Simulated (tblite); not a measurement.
Saddle-point search, with input and output: C3H9Si (charge +1)

The run: saddle-point search of C3H9Si, charge +1. Method and program: GFN2-xTB saddle search (eigenvector following) and harmonic vibrations, gas phase (tblite 0.8.0).

The run did not end well.

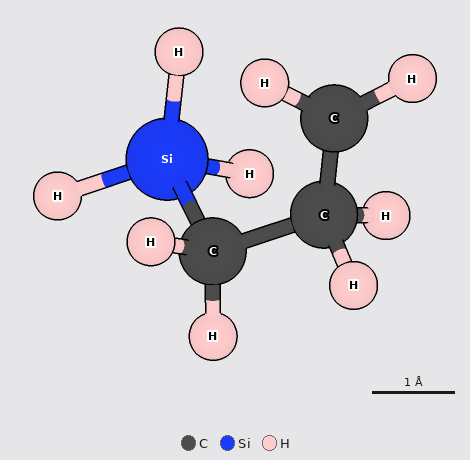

Figure 1. The input geometry (ball-and-stick view, seen at a tilt). Bond lengths as drawn: C–C 1.42 to 1.50 Å, C–H 1.08 to 1.10 Å, C–Si 1.98 Å and H–Si 1.45 to 1.47 Å.

**Outcome**

- outcome: not converged
- total energy: −333.9410 eV
- point group: C1
- hardware: 1 CPU thread, shared host
- wall time: 3.9 s
- peak memory: 0.2 GiB

**Diagnosis**

The run did not converge. At least one of its steps failed, so the values that rest on that step are not results.

**The input**
```
{"job": {"xc": "GFN2-xTB", "basis": "xTB", "kind": "saddle"}, "charge": 1, "multiplicity": 1}
C      1.598265     0.587804     0.658339
C      0.981551    -0.166705    -0.372559
C     -0.293990    -0.907250    -0.089086
Si    -1.790417     0.388805    -0.098472
H      1.667370    -0.971449    -0.687782
H      2.354008     1.323630     0.432591
H      1.344904     0.440291     1.697379
H      0.955044     0.409478    -1.312502
H     -0.492662    -1.665611    -0.840667
H     -0.284063    -1.383142     0.888536
H     -2.981866    -0.378486     0.230394
H     -1.251408     1.312855     0.914266
H     -1.806738     1.009780    -1.420436
```

The first line tells a small driver script what to run in tblite; the rest is the geometry in Å.

Launched with:
```bash
OMP_NUM_THREADS=1 python <driver script> task.json out
```

**The program's output**
```
step      E/eV     max force
  0    -332.41744   0.4641
  1    -332.44266   0.2917
  2    -332.45851   0.2103
  3    -332.46373   0.1782
  4    -332.46602   0.1562
  5    -332.46424   0.1141
  6    -332.46017   0.0975
  7    -332.44814   0.1157
  8    -332.44150   0.1489
  9    -332.42763   0.1703
 10    -332.43603   0.1613
 11    -332.45372   0.1054
 12    -332.47221   0.2178
 13    -332.45874   0.1086
 14    -332.46436   0.1252
 15    -332.46933   0.1587
 16    -332.46556   0.1226
 17    -332.45952   0.1375
 18    -332.45752   0.1232
 19    -332.44504   0.2148
 20    -332.45951   0.1196
 21    -332.46617   0.1149
 22    -332.47324   0.1679
 23    -332.48538   0.2258
 24    -332.50455   0.3107
 25    -332.53597   0.4622
 26    -332.59154   0.7111
 27    -332.65838   0.9304
 28    -332.75938   1.2153
 29    -332.88504   1.4290
 30    -332.97332   1.5133
 31    -333.08889   1.6002
 32    -333.19750   1.6146
 33    -333.31022   1.5779
 34    -333.45024   1.4056
 35    -333.60999   1.1036
 36    -333.75054   0.8163
 37    -333.85757   0.5654
 38    -333.93654   0.4082
 39    -333.97591   0.2759
 40    -333.98089   0.6347
 41    -333.99083   0.1900
 42    -333.99964   0.1604
 43    -333.99818   0.1308
 44    -333.99321   0.1330
 45    -333.98765   0.4413
 46    -333.99240   0.0676
 47    -333.98952   0.1138
 48    -333.98785   0.0592
 49    -333.98235   0.1567
 50    -333.98692   0.0646
 51    -333.98539   0.0637
 52    -333.98272   0.0890
 53    -333.97920   0.0678
 54    -333.97390   0.0699
 55    -333.96872   0.1404
 56    -333.97341   0.0690
 57    -333.97151   0.0716
 58    -333.97116   0.0845
 59    -333.97443   0.0695
 60    -333.97096   0.1838
 61    -333.97253   0.0677
 62    -333.96855   0.0697
 63    -333.96552   0.0697
 64    -333.96342   0.0716
 65    -333.96033   0.0738
 66    -333.95718   0.0750
 67    -333.95375   0.0769
 68    -333.95008   0.0785
 69    -333.94746   0.0781
 70    -333.94097   0.0799
lowest wavenumbers (cm-1): 103.6 120.4 156.4 229.1 345.2 437.5
```

**Trajectory as extended XYZ (Å, eV, eV/Å), 12 frames, from step=0 to step=70**
```
13
Properties=species:S:1:pos:R:3:forces:R:3 step=0 energy=-332.41744
C     1.5983    0.5878    0.6583    0.0190  -0.3390  -0.2950
C     0.9816   -0.1667   -0.3726   -0.2940   0.3340   0.1320
C    -0.2940   -0.9072   -0.0891   -0.0100   0.0090  -0.0050
Si   -1.7904    0.3888   -0.0985   -0.0100   0.0130   0.0040
H     1.6674   -0.9714   -0.6878    0.2700  -0.0010   0.1700
H     2.3540    1.3236    0.4326    0.0130   0.0140   0.0030
H     1.3449    0.4403    1.6974   -0.0070  -0.0050   0.0140
H     0.9550    0.4095   -1.3125   -0.0010  -0.0040  -0.0020
H    -0.4927   -1.6656   -0.8407   -0.0050   0.0080  -0.0010
H    -0.2841   -1.3831    0.8885    0.0040  -0.0010  -0.0160
H    -2.9819   -0.3785    0.2304    0.0200   0.0020   0.0080
H    -1.2514    1.3129    0.9143    0.0040  -0.0130  -0.0210
H    -1.8067    1.0098   -1.4204   -0.0010  -0.0160   0.0090
13
Properties=species:S:1:pos:R:3:forces:R:3 step=6 energy=-332.46017
C     1.6622    0.5523    0.6255   -0.0050  -0.0150  -0.0130
C     0.9349   -0.1229   -0.3805    0.0050   0.0030   0.0000
C    -0.3113   -0.8786   -0.0665   -0.0020  -0.0030  -0.0090
Si   -1.8330    0.3898   -0.1051   -0.0380   0.0090   0.0040
H     1.7196   -0.9000   -0.5744    0.0010   0.0260   0.0940
H     2.4252    1.2752    0.3779   -0.0210   0.0090   0.0000
H     1.4860    0.3617    1.6760    0.0370  -0.0320  -0.0380
H     0.9045    0.4095   -1.3397    0.0210  -0.0300  -0.0050
H    -0.5101   -1.6511   -0.8040    0.0000   0.0320  -0.0030
H    -0.2805   -1.3350    0.9206   -0.0020   0.0070  -0.0410
H    -3.0128   -0.4341    0.1257    0.0550   0.0340   0.0050
H    -1.4150    1.3059    0.9644   -0.0230  -0.0210  -0.0350
H    -1.7697    1.0275   -1.4200   -0.0290  -0.0190   0.0410
13
Properties=species:S:1:pos:R:3:forces:R:3 step=12 energy=-332.47221
C     1.7241    0.5496    0.5580   -0.0230  -0.1320   0.0260
C     0.9118   -0.1067   -0.3966    0.0510  -0.0980   0.0790
C    -0.3232   -0.8454   -0.0320    0.0150   0.0350  -0.0270
Si   -1.8738    0.3935   -0.0938   -0.0270  -0.0050   0.0180
H     1.7401   -0.8931   -0.4291   -0.0270   0.1830   0.1150
H     2.4744    1.2676    0.2596   -0.0250  -0.0080   0.0180
H     1.6309    0.3401    1.6207    0.0160   0.0190  -0.2030
H     0.8973    0.3346   -1.3965    0.0170  -0.0160   0.0260
H    -0.5329   -1.6393   -0.7426   -0.0070   0.0160  -0.0240
H    -0.2722   -1.2701    0.9676    0.0000  -0.0040  -0.0250
H    -3.0278   -0.4967   -0.1006    0.0370   0.0320   0.0260
H    -1.6603    1.2027    1.1074    0.0000  -0.0100  -0.0390
H    -1.6884    1.1632   -1.3222   -0.0260  -0.0110   0.0110
13
Properties=species:S:1:pos:R:3:forces:R:3 step=19 energy=-332.44504
C     1.7263    0.5692    0.5504    0.0320  -0.0910  -0.0400
C     0.9364   -0.1283   -0.3891   -0.0020  -0.0720  -0.0510
C    -0.3169   -0.8470   -0.0038    0.0180  -0.0030  -0.0140
Si   -1.8650    0.3940   -0.0929   -0.0050   0.0020   0.0050
H     1.6744   -0.9706   -0.5224   -0.0280   0.1830   0.1090
H     2.4614    1.2960    0.2384   -0.0110   0.0010   0.0030
H     1.6351    0.3851    1.6116   -0.0070  -0.0050  -0.0010
H     0.8959    0.3369   -1.3802    0.0160  -0.0250   0.0140
H    -0.5272   -1.6610   -0.6915   -0.0090   0.0130  -0.0160
H    -0.2678   -1.2470    1.0062   -0.0040  -0.0080  -0.0200
H    -3.0093   -0.5005   -0.1969    0.0050   0.0090   0.0290
H    -1.7136    1.1551    1.1465    0.0140   0.0070  -0.0140
H    -1.6297    1.2182   -1.2761   -0.0190  -0.0110  -0.0060
13
Properties=species:S:1:pos:R:3:forces:R:3 step=25 energy=-332.53597
C     1.6609    0.5365    0.5481    0.0590  -0.2060  -0.1200
C     0.8697   -0.1262   -0.4167   -0.1050   0.0760  -0.0460
C    -0.3304   -0.8934   -0.0830   -0.0010  -0.0060  -0.0210
Si   -1.8327    0.4022   -0.0768   -0.0460   0.0260   0.0000
H     1.8372   -0.7768   -0.2789    0.1540   0.2800   0.3340
H     2.3861    1.2893    0.2754    0.0180  -0.0490  -0.0320
H     1.5144    0.3622    1.6061    0.0540  -0.0810  -0.0380
H     0.9114    0.2657   -1.4330   -0.0130  -0.0550  -0.0350
H    -0.5489   -1.6567   -0.8223   -0.0350   0.0280  -0.0340
H    -0.2794   -1.3505    0.9019   -0.0060   0.0000  -0.0270
H    -3.0271   -0.4224    0.0160    0.0160   0.0140   0.0230
H    -1.4731    1.2178    1.0867   -0.0510  -0.0060  -0.0290
H    -1.6881    1.1522   -1.3235   -0.0450  -0.0230   0.0240
13
Properties=species:S:1:pos:R:3:forces:R:3 step=31 energy=-333.08889
C     1.7265    0.3959    0.5037    0.0680  -0.3500  -0.1510
C     0.7433   -0.0451   -0.4279   -0.6260   0.3700  -0.0650
C    -0.3380   -0.8881   -0.1002    0.0700  -0.0920  -0.0500
Si   -1.8709    0.4057   -0.0881   -0.1380   0.1610  -0.0050
H     1.9942   -0.5937   -0.0586    1.3890   0.1510   0.7800
H     2.4052    1.2135    0.2751   -0.1670  -0.1380  -0.1170
H     1.5719    0.2611    1.5727   -0.0040  -0.1500  -0.2160
H     0.8647    0.3100   -1.4457   -0.1320  -0.0980  -0.0950
H    -0.5533   -1.6380   -0.8510   -0.2240   0.0720  -0.0980
H    -0.2693   -1.3387    0.8859   -0.0530   0.0450  -0.0140
H    -3.0591   -0.4107    0.0811    0.0280  -0.0720   0.0210
H    -1.4791    1.2563    1.0310   -0.1010   0.0560   0.0470
H    -1.7362    1.0718   -1.3780   -0.1090   0.0460  -0.0360
13
Properties=species:S:1:pos:R:3:forces:R:3 step=38 energy=-333.93654
C     1.8029    0.2625    0.4813    0.2140  -0.1270  -0.0880
C     0.7295   -0.0454   -0.4475    0.1460  -0.0830  -0.0060
C    -0.3324   -0.8692   -0.1543   -0.0800  -0.1300  -0.0500
Si   -1.9446    0.4666   -0.0901   -0.0950   0.0620  -0.0060
H     2.5065   -0.5463    0.1965    0.1420   0.2630   0.2780
H     2.3285    1.2051    0.3106   -0.2080  -0.1360  -0.0170
H     1.5508    0.1295    1.5326   -0.0110  -0.0040  -0.0960
H     0.8596    0.3201   -1.4596   -0.0510  -0.0210  -0.0420
H    -0.6921   -1.5071   -0.9584   -0.0910   0.1460   0.0820
H    -0.3222   -1.3460    0.8206    0.0150  -0.0240  -0.0660
H    -3.0068   -0.4729    0.2769    0.1330   0.0800  -0.0680
H    -1.5659    1.4196    0.9508   -0.0180  -0.0180  -0.0320
H    -1.9138    0.9834   -1.4594   -0.0960  -0.0080   0.1110
13
Properties=species:S:1:pos:R:3:forces:R:3 step=44 energy=-333.99321
C     1.8759    0.2050    0.4700   -0.0740   0.0020  -0.0090
C     0.7933   -0.1238   -0.4463   -0.0270  -0.0370  -0.0130
C    -0.3426   -0.8278   -0.1207    0.0230  -0.0160  -0.0230
Si   -2.0042    0.4962   -0.1025   -0.0220   0.0130   0.0380
H     2.7303   -0.4119    0.1686    0.0390  -0.0080  -0.0040
H     2.2258    1.2294    0.3524   -0.0330   0.0650  -0.0080
H     1.6513   -0.0166    1.5092   -0.0540   0.0160   0.0270
H     0.9321    0.1948   -1.4752   -0.0060  -0.0380   0.0210
H    -0.7731   -1.4326   -0.9116    0.0060  -0.0150  -0.0020
H    -0.3672   -1.2839    0.8634    0.0030  -0.0100  -0.0430
H    -3.0346   -0.4985    0.2016    0.0930   0.0950  -0.0030
H    -1.6871    1.4506    0.9583    0.0320  -0.0640  -0.0560
H    -2.0001    1.0192   -1.4673    0.0200  -0.0040   0.0740
13
Properties=species:S:1:pos:R:3:forces:R:3 step=50 energy=-333.98692
C     1.8851    0.2009    0.4655   -0.0300   0.0110   0.0000
C     0.7917   -0.1192   -0.4403   -0.0030  -0.0190  -0.0120
C    -0.3432   -0.8197   -0.1069   -0.0010  -0.0260  -0.0170
Si   -2.0124    0.4941   -0.1074    0.0310   0.0060   0.0100
H     2.7337   -0.4197    0.1488    0.0010   0.0240   0.0210
H     2.2396    1.2251    0.3500   -0.0450   0.0280  -0.0070
H     1.6702   -0.0251    1.5064   -0.0410   0.0180   0.0080
H     0.9208    0.2015   -1.4686    0.0070  -0.0300  -0.0140
H    -0.7734   -1.4306   -0.8927   -0.0040  -0.0220  -0.0190
H    -0.3629   -1.2705    0.8787   -0.0050  -0.0260  -0.0170
H    -3.0396   -0.5025    0.1714    0.0100   0.0150   0.0210
H    -1.7235    1.4415    0.9606    0.0620   0.0000   0.0180
H    -1.9862    1.0244   -1.4654    0.0180   0.0200   0.0070
13
Properties=species:S:1:pos:R:3:forces:R:3 step=57 energy=-333.97151
C     1.9028    0.1784    0.4644   -0.0050   0.0190   0.0080
C     0.7876   -0.1231   -0.4209   -0.0020  -0.0180  -0.0130
C    -0.3497   -0.8129   -0.0740    0.0000  -0.0280  -0.0220
Si   -2.0200    0.5019   -0.1301    0.0250   0.0090   0.0130
H     2.7804   -0.3327    0.0460   -0.0350   0.0360   0.0510
H     2.1751    1.2360    0.4430   -0.0460  -0.0110  -0.0120
H     1.7521   -0.1606    1.4866   -0.0400   0.0470  -0.0210
H     0.8996    0.2087   -1.4479    0.0080  -0.0320  -0.0160
H    -0.7863   -1.4312   -0.8508   -0.0020  -0.0230  -0.0230
H    -0.3676   -1.2546    0.9157   -0.0040  -0.0290  -0.0230
H    -3.0546   -0.4837    0.1635    0.0210   0.0250   0.0220
H    -1.7494    1.4863    0.9096    0.0660  -0.0140   0.0120
H    -1.9700    0.9875   -1.5052    0.0130   0.0180   0.0240
13
Properties=species:S:1:pos:R:3:forces:R:3 step=63 energy=-333.96552
C     1.9052    0.1673    0.4668   -0.0250   0.0160   0.0050
C     0.7855   -0.1288   -0.4152   -0.0030  -0.0180  -0.0130
C    -0.3525   -0.8163   -0.0662    0.0010  -0.0270  -0.0230
Si   -2.0159    0.5086   -0.1405    0.0280   0.0070   0.0140
H     2.8013   -0.2629    0.0036   -0.0170   0.0140   0.0420
H     2.1191    1.2372    0.5142   -0.0380   0.0150  -0.0240
H     1.7883   -0.2399    1.4677   -0.0480   0.0480   0.0030
H     0.8918    0.2105   -1.4403    0.0090  -0.0310  -0.0170
H    -0.7937   -1.4344   -0.8405   -0.0010  -0.0220  -0.0250
H    -0.3706   -1.2572    0.9238   -0.0030  -0.0300  -0.0240
H    -3.0538   -0.4610    0.1901    0.0190   0.0190   0.0230
H    -1.7315    1.5229    0.8658    0.0660  -0.0120   0.0190
H    -1.9732    0.9539   -1.5293    0.0120   0.0220   0.0200
13
Properties=species:S:1:pos:R:3:forces:R:3 step=70 energy=-333.94097
C     1.9354    0.1585    0.4598   -0.0310   0.0170   0.0010
C     0.7920   -0.1006   -0.4028   -0.0040  -0.0220  -0.0150
C    -0.3505   -0.7774   -0.0447    0.0020  -0.0330  -0.0260
Si   -2.0535    0.4938   -0.1470    0.0290   0.0100   0.0170
H     2.7914   -0.3517   -0.0001   -0.0120   0.0210   0.0430
H     2.2264    1.2104    0.4656   -0.0510   0.0240  -0.0210
H     1.8089   -0.2100    1.4743   -0.0530   0.0440   0.0100
H     0.8887    0.2460   -1.4265    0.0100  -0.0370  -0.0200
H    -0.7836   -1.4043   -0.8171   -0.0030  -0.0260  -0.0270
H    -0.3631   -1.2149    0.9470   -0.0040  -0.0350  -0.0280
H    -3.0765   -0.5088    0.1301    0.0250   0.0300   0.0260
H    -1.8339    1.4952    0.8880    0.0770  -0.0150   0.0150
H    -1.9817    0.9638   -1.5266    0.0150   0.0220   0.0250
```

Hardware: one thread of Arm Neoverse V2. The machine was shared with other jobs.
